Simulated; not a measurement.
# CH$_{7}$NSSi: what the fields show

```xyz
11

Si   -0.6475    0.2582   -0.5345
N     1.2664    0.6757   -0.3509
S    -0.8187   -0.3178   -2.4222
H     1.7776   -0.1691   -0.5967
H    -1.1201    1.6007   -0.0697
C    -0.8326   -0.9191    0.9066
H     1.5884    1.0231    0.5495
H     1.4711    1.3613   -1.0740
H    -0.5126   -0.4809    1.8570
H    -0.2835   -1.8475    0.7303
H    -1.8885   -1.1848    1.0046
```

The product side of a reaction path; geometry: PBE0-D4/def2-TZVP.

Level of theory: RKS PBE0-D4/def2-TZVPP.

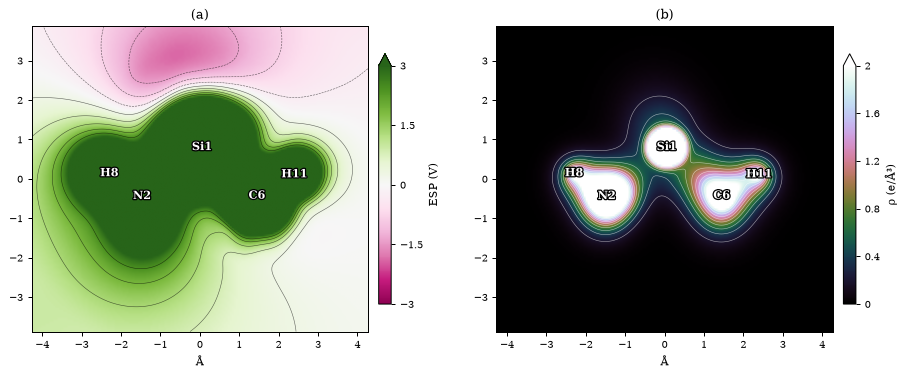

Figure 1. (a) molecular electrostatic potential; (b) electron density on the plane of atoms N2, Si1 and C6.

> What do the fields say about this system?

- The plane passes through Si, N, C and H nuclei.
- C–Si (1.87 Å): ρ at the midpoint is about 0.98 e/Å³.
- Si–N (1.97 Å): ρ is about 0.68 e/Å³ halfway.
- N–H (1.02 Å): ρ at the midpoint is about 3 e/Å³.
- C–H (1.09 Å): ρ at the midpoint is about 2 e/Å³.
- In this plane, outside the dense part of the molecule, the potential is most negative (−1.9 V) near S3, which lies off the plane.

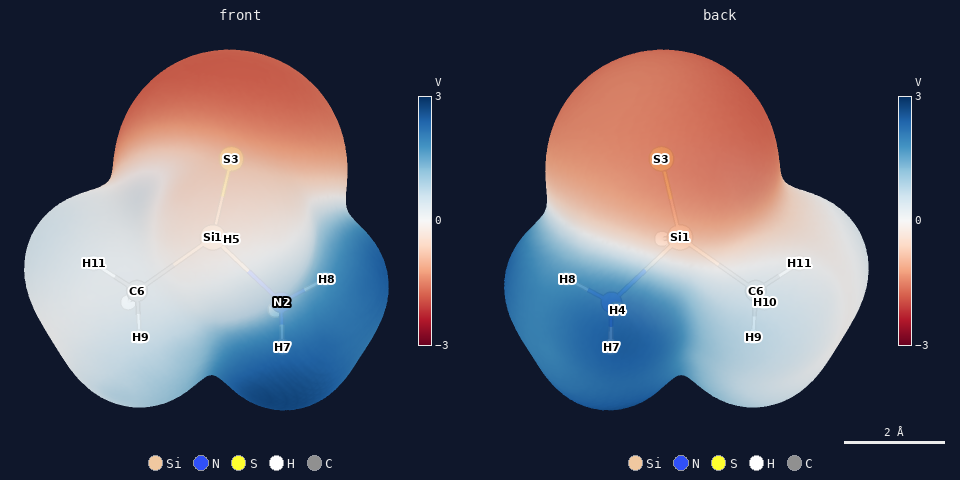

Figure 2. The molecular electrostatic potential painted on the density surface at 0.001 e/bohr³, seen from the front and from behind; the colour scale runs from red (negative) to blue (positive).

> Which sites attract a positive test charge, and which a negative one?

A positive charge is drawn to the negative regions and a negative charge to the positive ones. The most negative region (about −1.8 V) lies over S3, the most positive (about +2.7 V) over H7.

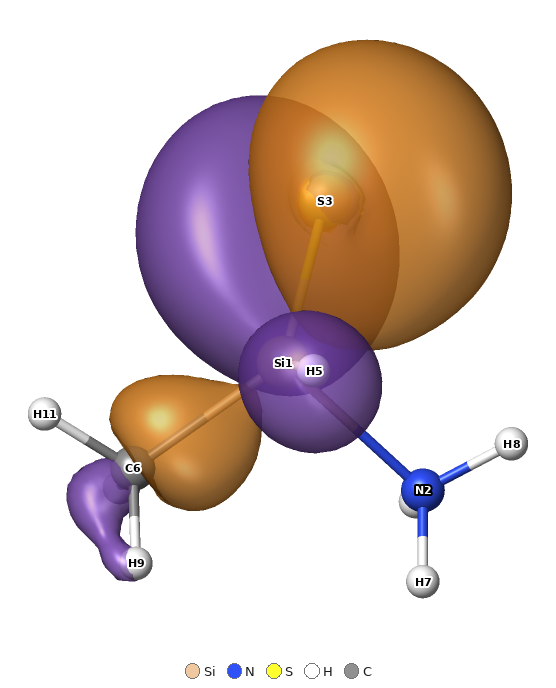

Figure 3. One frontier orbital at ±0.08 Å⁻³ᐟ² (orange and purple are the two phases), seen across its widest extent.

> Which orbital is it: HOMO or LUMO?

The HOMO, at −5.73 eV. It lies mainly on S3 (about 80 %); largely a lone pair of S3.

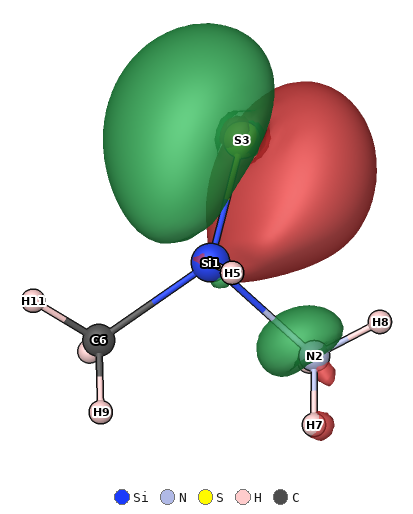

Figure 4. The HOMO−1 at ±0.1 Å⁻³ᐟ² (green and red are the two phases), seen across its widest extent.

> Describe this orbital and give its energy.

It lies mainly on S3 (about 80 %) and Si1 (about 15 %); largely a lone pair of S3. Its energy is −6.00 eV.

Time and hardware: the PBE0-D4/def2-TZVPP run behind this (11 atoms in its input) took 1.4 s on 4 threads of Intel Xeon 6975P-C. Command: `dft run in.yaml --threads 4 --pin off --events-out ev --progress --plain --max-ram 9574MiB`. The host was shared, and the program was a development build.
